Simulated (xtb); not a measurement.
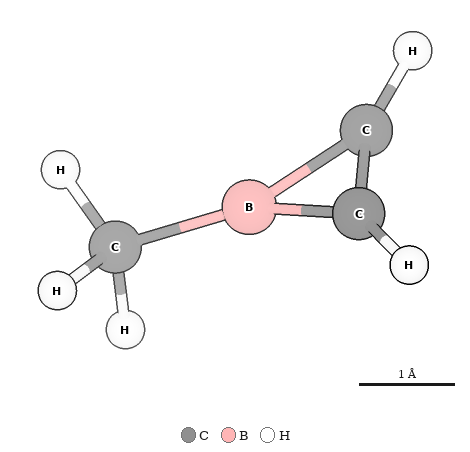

The input geometry (ball-and-stick view, seen at a tilt). Bond lengths as drawn: B–C 1.44 to 1.56 Å, C–C 1.34 Å and C–H 1.09 to 1.17 Å.

# C3H5B: geometry relaxation (part 1 of 4)

System: C3H5B, SMILES CB1C=C1.
Method: GFN2-xTB (xtb 6.7.1).

The geometry: force field.

**Log**
```
* xtb version 6.7.1
   ID    Z sym.   atoms
    1    6 C      1, 3, 4
    2    5 B      2
    3    1 H      5-9

           -------------------------------------------------
          |                Calculation Setup                |
           -------------------------------------------------

          program call               : xtb --ohess --json --gfn 2 -- struc.xyz
          coordinate file            : struc.xyz
          omp threads                :                     1

           -------------------------------------------------
          |                 G F N 2 - x T B                 |
           -------------------------------------------------

      * Hamiltonian:
        H0-scaling (s, p, d)           1.850000    2.230000    2.230000
        zeta-weighting                 0.500000
      * Dispersion:
        s8                             2.700000
        a1                             0.520000
        a2                             5.000000
        s9                             5.000000
      * Repulsion:
        kExp                           1.500000    1.000000
        rExp                           1.000000
      * Coulomb:
        alpha                          2.000000
        third order                    shell-resolved
        anisotropic                    true
        a3                             3.000000
        a5                             4.000000
        cn-shift                       1.200000
        cn-exp                         4.000000
        max-rad                        5.000000

          ...................................................
          :                      SETUP                      :
          :.................................................:
          :  # basis functions                  21          :
          :  # atomic orbitals                  21          :
          :  # shells                           13          :
          :  # electrons                        20          :
          :  max. iterations                   250          :
          :  Hamiltonian                  GFN2-xTB          :
          :  restarted?                      false          :
          :  GBSA solvation                  false          :
          :  PC potential                    false          :
          :  electronic temp.          300.0000000     K    :
          :  accuracy                    1.0000000          :
          :  -> integral cutoff          0.2500000E+02      :
          :  -> integral neglect         0.1000000E-07      :
          :  -> SCF convergence          0.1000000E-05 Eh   :
          :  -> wf. convergence          0.1000000E-03 e    :
          :  Broyden damping             0.4000000          :
          :  net charge                          0          :
          :  unpaired electrons                  0          :
          ...................................................

 iter      E             dE          RMSdq      gap      omega  full diag
   1    -10.1094517 -0.101095E+02  0.742E+00    3.68       0.0  T
   2    -10.1949338 -0.854822E-01  0.581E+00    4.75       1.0  T
   3    -10.2094696 -0.145357E-01  0.281E+00    3.65       1.0  T
   4    -10.2500428 -0.405732E-01  0.864E-01    4.19       1.0  T
   5    -10.2582797 -0.823699E-02  0.330E-01    4.04       1.0  T
   6    -10.2585616 -0.281903E-03  0.200E-01    4.06       1.0  T
   7    -10.2586513 -0.896057E-04  0.109E-01    4.08       1.0  T
   8    -10.2587642 -0.112950E-03  0.351E-02    4.07       1.0  T
   9    -10.2587730 -0.875274E-05  0.566E-03    4.07       5.9  T
  10    -10.2587731 -0.134156E-06  0.230E-03    4.07      14.5  T
  11    -10.2587732 -0.580387E-07  0.268E-04    4.07     124.5  T
  12    -10.2587732 -0.467645E-09  0.582E-05    4.07     572.7  T

   *** convergence criteria satisfied after 12 iterations ***

         #    Occupation            Energy/Eh            Energy/eV
      -------------------------------------------------------------
         1        2.0000           -0.6035589             -16.4237
       ...           ...                  ...                  ...
         4        2.0000           -0.4904581             -13.3460
         5        2.0000           -0.4597323             -12.5100
         6        2.0000           -0.4548723             -12.3777
         7        2.0000           -0.4521473             -12.3036
         8        2.0000           -0.4246219             -11.5545
         9        2.0000           -0.4075074             -11.0888
        10        2.0000           -0.3586208              -9.7586 (HOMO)
        11                         -0.2090866              -5.6895 (LUMO)
        12                         -0.1569543              -4.2709
        13                          0.0251948               0.6856
        14                          0.0577576               1.5717
        15                          0.0946281               2.5750
       ...                                ...                  ...
        21                          0.8337104              22.6864
      -------------------------------------------------------------
                  HL-Gap            0.1495342 Eh            4.0690 eV
             Fermi-level           -0.2838537 Eh           -7.7241 eV

 SCC (total)                   0 d,  0 h,  0 min,  0.002 sec
 SCC setup                      ...        0 min,  0.000 sec (  2.448%)
 Dispersion                     ...        0 min,  0.000 sec (  1.376%)
 classical contributions        ...        0 min,  0.000 sec (  0.470%)
 integral evaluation            ...        0 min,  0.000 sec ( 16.594%)
 iterations                     ...        0 min,  0.001 sec ( 50.529%)
 molecular gradient             ...        0 min,  0.001 sec ( 26.609%)
 printout                       ...        0 min,  0.000 sec (  1.645%)

         :::::::::::::::::::::::::::::::::::::::::::::::::::::
         ::                     SUMMARY                     ::
         :::::::::::::::::::::::::::::::::::::::::::::::::::::
         :: total energy             -10.083677338178 Eh    ::
         :: gradient norm              0.129330567052 Eh/a0 ::
         :: HOMO-LUMO gap              4.069033060139 eV    ::
         ::.................................................::
         :: SCC energy               -10.258771107479 Eh    ::
         :: -> isotropic ES            0.023991587895 Eh    ::
         :: -> anisotropic ES          0.003419842601 Eh    ::
         :: -> anisotropic XC          0.010118727839 Eh    ::
         :: -> dispersion             -0.003443373452 Eh    ::
         :: repulsion energy           0.175093769301 Eh    ::
         :: add. restraining           0.000000000000 Eh    ::
         :: total charge               0.000000000000 e     ::
         :::::::::::::::::::::::::::::::::::::::::::::::::::::

      -----------------------------------------------------------
     |                   =====================                   |
     |                        A N C O P T                        |
     |                   =====================                   |
     |               Approximate Normal Coordinate               |
     |                Rational Function Optimizer                |
      -----------------------------------------------------------
      -----------------------------------------------------------
     |                   =====================                   |
     |                        A N C O P T                        |
     |                   =====================                   |
     |               Approximate Normal Coordinate               |
     |                Rational Function Optimizer                |
      -----------------------------------------------------------

          ...................................................
          :                      SETUP                      :
          :.................................................:
          :   optimization level            normal          :
          :   max. optcycles                   200          :
          :   ANC micro-cycles                  20          :
          :   degrees of freedom                21          :
          :.................................................:
          :   RF solver                   davidson          :
          :   write xtbopt.log                true          :
          :   linear?                        false          :
          :   energy convergence         0.5000000E-05 Eh   :
          :   grad. convergence          0.1000000E-02 Eh/α :
          :   maxmium RF displ.          1.0000000          :
          :   Hlow (freq-cutoff)         0.1000000E-01      :
          :   Hmax (freq-cutoff)         5.0000000          :
          :   S6 in model hess.         20.0000000          :
          ...................................................

generating ANC from exact Hessian ...
Using Lindh-Hessian (1995)
 Shifting diagonal of input Hessian by    8.9980492564944829E-003
 Lowest  eigenvalues of input Hessian
    0.000000    0.000000    0.000000    0.000000    0.000000    0.000000
    0.010000    0.010102    0.012540    0.017541    0.025390    0.048835
    0.058367    0.064646    0.079180    0.091764    0.109190    0.242433
 Highest eigenvalues
    0.718426    0.842508    1.033865    1.317556    1.473993    2.111825

........................................................................
.............................. CYCLE    1 ..............................
........................................................................

 iter      E             dE          RMSdq      gap      omega  full diag
   1    -10.2587732 -0.102588E+02  0.240E-05    4.07       0.0  T
   2    -10.2587732 -0.258993E-11  0.195E-05    4.07    1709.0  T
   3    -10.2587732 -0.339107E-11  0.679E-06    4.07    4907.5  T
     SCC iter.                  ...        0 min,  0.000 sec
     gradient                   ...        0 min,  0.001 sec
 * total energy  :   -10.0836773 Eh     change       -0.1856826E-10 Eh
   gradient norm :     0.1293305 Eh/α   predicted     0.0000000E+00 (-100.00%)
   displ. norm   :     0.4223815 α      lambda       -0.2535352E-01
   maximum displ.:     0.3088976 α      in ANC's #4, #12, #6, ...

........................................................................
.............................. CYCLE    2 ..............................
........................................................................

 iter      E             dE          RMSdq      gap      omega  full diag
   1    -10.2753975 -0.102754E+02  0.113E+00    3.95       0.0  T
   2    -10.2755332 -0.135695E-03  0.676E-01    4.01       1.0  T
   3    -10.2748892  0.644016E-03  0.241E-01    3.94       1.0  T
   4    -10.2756165 -0.727327E-03  0.428E-02    4.01       1.0  T
   5    -10.2756275 -0.110047E-04  0.119E-02    4.00       2.8  T
   6    -10.2756274  0.676677E-07  0.739E-03    4.00       4.5  T
   7    -10.2756276 -0.182726E-06  0.320E-03    4.00      10.4  T
   8    -10.2756277 -0.636114E-07  0.545E-04    4.00      61.1  T
   9    -10.2756277 -0.289008E-09  0.724E-05    4.00     460.6  T
     SCC iter.                  ...        0 min,  0.001 sec
     gradient                   ...        0 min,  0.001 sec
 * total energy  :   -10.0972038 Eh     change       -0.1352642E-01 Eh
   gradient norm :     0.0537986 Eh/α   predicted    -0.1493838E-01 (  10.44%)
   displ. norm   :     0.6504511 α      lambda       -0.2781749E-01
   maximum displ.:     0.4162470 α      in ANC's #4, #12, #11, ...

........................................................................
.............................. CYCLE    3 ..............................
........................................................................

 iter      E             dE          RMSdq      gap      omega  full diag
   1    -10.3107760 -0.103108E+02  0.189E+00    3.92       0.0  T
   2    -10.3110000 -0.224024E-03  0.112E+00    3.98       1.0  T
   3    -10.3098384  0.116163E-02  0.327E-01    3.90       1.0  T
   4    -10.3111296 -0.129115E-02  0.619E-02    3.98       1.0  T
   5    -10.3111460 -0.164112E-04  0.268E-02    3.97       1.2  T
   6    -10.3111489 -0.291408E-05  0.133E-02    3.97       2.5  T
   7    -10.3111495 -0.615220E-06  0.381E-03    3.97       8.7  T
   8    -10.3111495 -0.286896E-07  0.600E-04    3.97      55.6  T
   9    -10.3111495 -0.339069E-09  0.133E-04    3.97     251.3  T
     SCC iter.                  ...        0 min,  0.001 sec
     gradient                   ...        0 min,  0.001 sec
 * total energy  :   -10.0889017 Eh     change        0.8302030E-02 Eh
   gradient norm :     0.1354720 Eh/α   predicted    -0.1979334E-01 (-338.42%)
   displ. norm   :     0.2803016 α      lambda       -0.2742194E-01
   maximum displ.:     0.1795153 α      in ANC's #4, #12, #16, ...

........................................................................
.............................. CYCLE    4 ..............................
........................................................................

 iter      E             dE          RMSdq      gap      omega  full diag
   1    -10.2972237 -0.102972E+02  0.784E-01    4.34       0.0  T
   2    -10.2973465 -0.122773E-03  0.466E-01    4.33       1.0  T
   3    -10.2973248  0.216797E-04  0.818E-02    4.31       1.0  T
   4    -10.2973467 -0.219370E-04  0.413E-02    4.33       1.0  T
   5    -10.2973617 -0.149499E-04  0.138E-02    4.32       2.4  T
   6    -10.2973624 -0.685818E-06  0.555E-03    4.32       6.0  T
   7    -10.2973623  0.483324E-07  0.310E-03    4.32      10.8  T
   8    -10.2973624 -0.935305E-07  0.407E-04    4.32      82.0  T
   9    -10.2973624 -0.758948E-10  0.610E-05    4.32     546.1  T
     SCC iter.                  ...        0 min,  0.001 sec
     gradient                   ...        0 min,  0.001 sec
 * total energy  :   -10.1035489 Eh     change       -0.1464719E-01 Eh
   gradient norm :     0.0218981 Eh/α   predicted    -0.1478823E-01 (   0.96%)
   displ. norm   :     0.2053921 α      lambda       -0.2388345E-02
   maximum displ.:     0.1322078 α      in ANC's #3, #2, #4, ...

........................................................................
.............................. CYCLE    5 ..............................
........................................................................

 iter      E             dE          RMSdq      gap      omega  full diag
   1    -10.2943084 -0.102943E+02  0.615E-01    4.34       0.0  T
   2    -10.2943141 -0.571261E-05  0.373E-01    4.35       1.0  T
   3    -10.2942550  0.590427E-04  0.697E-02    4.33       1.0  T
   4    -10.2943210 -0.659469E-04  0.119E-02    4.35       2.8  T
   5    -10.2943210  0.742292E-08  0.394E-03    4.35       8.5  T
   6    -10.2943210 -0.419949E-07  0.209E-03    4.35      16.0  T
   7    -10.2943210 -0.291377E-07  0.484E-04    4.35      68.9  T
   8    -10.2943210 -0.666594E-09  0.135E-04    4.35     246.2  T
     SCC iter.                  ...        0 min,  0.001 sec
     gradient                   ...        0 min,  0.001 sec
 * total energy  :   -10.1040340 Eh     change       -0.4850734E-03 Eh
   gradient norm :     0.0152159 Eh/α   predicted    -0.1244547E-02 ( 156.57%)
   displ. norm   :     0.2865859 α      lambda       -0.2371191E-02
   maximum displ.:     0.2372365 α      in ANC's #3, #4, #11, ...

........................................................................
.............................. CYCLE    6 ..............................
........................................................................
```

The xtb run behind this (9 atoms in its input) took 0.12 s of wall time on one thread of Intel Xeon 6975P-C (Granite Rapids). The command was `xtb --ohess --json --gfn 2 -- struc.xyz > out.txt`. The host was shared with other jobs.
